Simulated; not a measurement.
C2H4S2: several calculations on one system

## 1. Relaxation

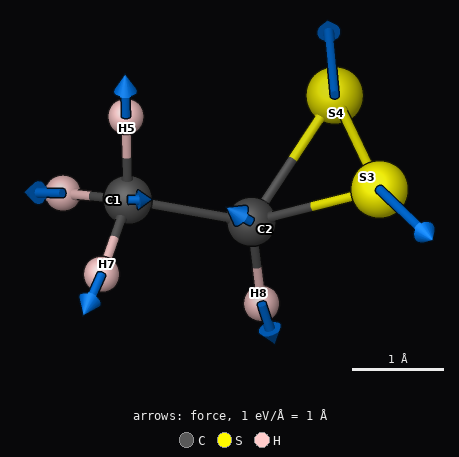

Starting geometry of C₂H₄S₂ with the computed forces as blue arrows. Style: ball-and-stick. Shown at a tilt.

The run was meant to prepare an end point of a later path (torsion) calculation, from a guessed geometry; whether the relaxed structure still is that end point isn't judged here.

Theory: RKS PBE-D4/def2-SVPD.

The input:
```yaml
crystal:
  periodic: [false, false, false]
  atoms:
    - { symbol: C, position_ang: [-0.31805, 0.82153, -0.17939] }
    - { symbol: C, position_ang: [-0.07407, -0.62347, 0.13284] }
    - { symbol: S, position_ang: [1.24289, -1.04094, 1.28604] }
    - { symbol: S, position_ang: [1.26526, -1.47038, -0.72047] }
    - { symbol: H, position_ang: [0.62521, 1.35362, -0.28168] }
    - { symbol: H, position_ang: [-0.87659, 0.91084, -1.11023] }
    - { symbol: H, position_ang: [-0.898, 1.28112, 0.62006] }
    - { symbol: H, position_ang: [-0.96666, -1.23233, 0.25283] }
basis:
  gaussian: { orbitals: def2-SVPD }
hamiltonian:
  xc: pbe
  dispersion: d4
relax:
  f_tol: 0.015
  max_steps: 40
output:
  orbitals: {}
```

Command:
```bash
dft run input.yaml --threads 2 --pin off --max-ram 3072MiB --backend cpu --events-out ev --progress --plain --runs-dir out
```

Question: Is this structure relaxed? If not, where do the atoms go?

Answer: It isn't relaxed: the largest force vector, on S atoms, is 1.43 eV/Å. The atoms end up moving mostly along the starting forces (cosine between the two patterns 0.87). The largest moves after the best rigid fit, 0.040 Å, are those of S3 and S4. By element the largest moves are S 0.040 Å, H 0.025 Å, C 0.008 Å. Some distances before and after: S3–S4 2.052 → 2.124 Å, C2–S3 1.800 → 1.823 Å, C1–H6 1.089 → 1.108 Å, C1–H5 1.088 → 1.105 Å. After 4 geometry steps the energy has fallen by 0.074 eV. The largest force component goes from 1.4 to 0.0044 eV/Å.

## 2. Relaxation

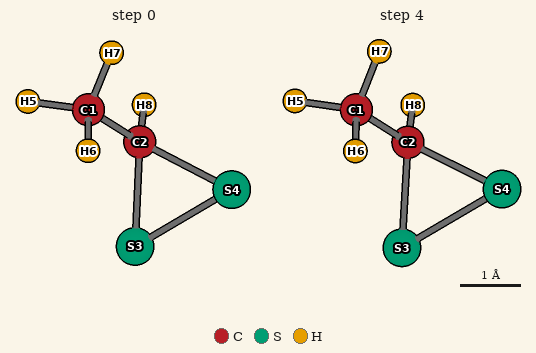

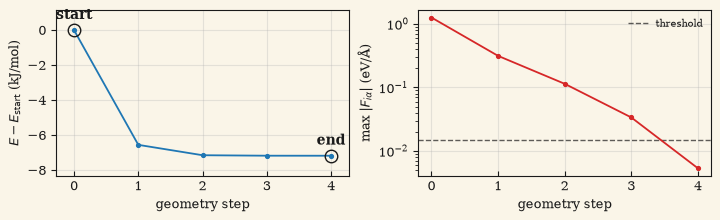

First and last geometry of a relaxation of C2H4S2, with the history of the run. A ball-and-stick model, seen from a free direction.

The run was meant to prepare an end point of a later path (torsion) calculation, from a guessed geometry; whether the relaxed structure still is that end point isn't judged here.

The calculation used an electronic-structure code, RKS PBE-D4/def2-SVPD.

The input:
```yaml
crystal:
  periodic: [false, false, false]
  atoms:
    - { symbol: C, position_ang: [-0.31805, 0.82153, -0.17939] }
    - { symbol: C, position_ang: [-0.07407, -0.62347, 0.13284] }
    - { symbol: S, position_ang: [0.36466, -1.73003, -1.21682] }
    - { symbol: S, position_ang: [-1.39992, -1.80182, -0.17179] }
    - { symbol: H, position_ang: [0.62521, 1.35362, -0.28168] }
    - { symbol: H, position_ang: [-0.87659, 0.91084, -1.11023] }
    - { symbol: H, position_ang: [-0.898, 1.28112, 0.62006] }
    - { symbol: H, position_ang: [0.47659, -0.81637, 1.05011] }
basis:
  gaussian: { orbitals: def2-SVPD }
hamiltonian:
  xc: pbe
  dispersion: d4
relax:
  f_tol: 0.015
  max_steps: 40
```

Launched with:
```bash
dft run input.yaml --threads 2 --pin off --max-ram 3072MiB --backend cpu --events-out ev --progress --plain --runs-dir out
```

Did the run converge, and what did it change?

Answer. It converged. Over 4 geometry steps the energy falls by 7.18 kJ/mol. The largest force component goes from 1.3 to 0.0053 eV/Å. The largest moves after the best rigid fit, 0.041 Å, are those of S3 and S4. By element the largest moves are S 0.041 Å, H 0.030 Å, C 0.011 Å. Some distances before and after: S3–S4 2.052 → 2.124 Å, C2–S3 1.800 → 1.823 Å, C1–H5 1.088 → 1.108 Å, C1–H6 1.089 → 1.105 Å.

## 3. Path

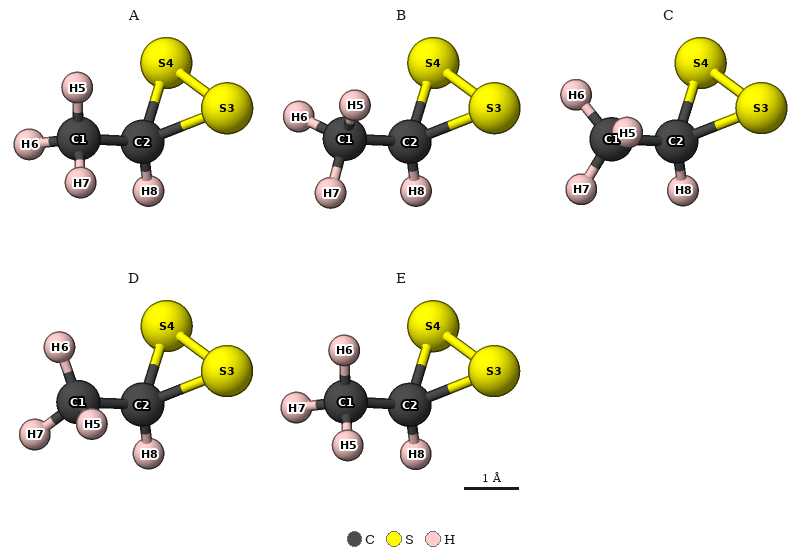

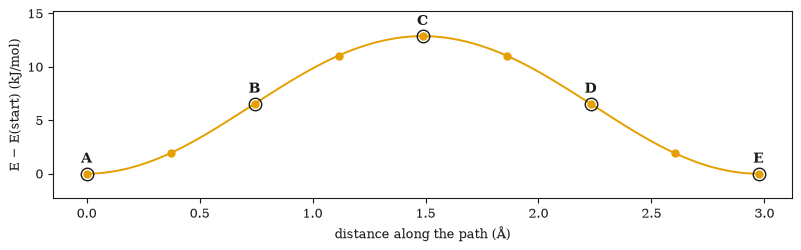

A search for the minimum-energy path of C2H4S2 by the nudged elastic band. Images are numbered from 0 (start) to 8 (end). Frames A to E are images 0, 2, 4, 6, 8. The picture is a ball-and-stick view, seen at a tilt.

Theory: RKS PBE-D4/def2-SVPD. Settings: 7 movable images; climbing image; force threshold 0.05 eV/Å; iteration limit 60; starting path through a guess of the saddle point.

### What happens along the path, and what is the barrier?

The motion is a rotation about the C1–C2 bond by about 120°. No bond forms or breaks between the ends. The barrier is about 12.9 kJ/mol in both directions, with image 4 at the top; the ends have the same energy. The band converged in 4 iterations, with a climbing image at the top.

The run took 2 min on 2 threads of Arm Neoverse N1 (shared host), peak memory 0.17 GiB.
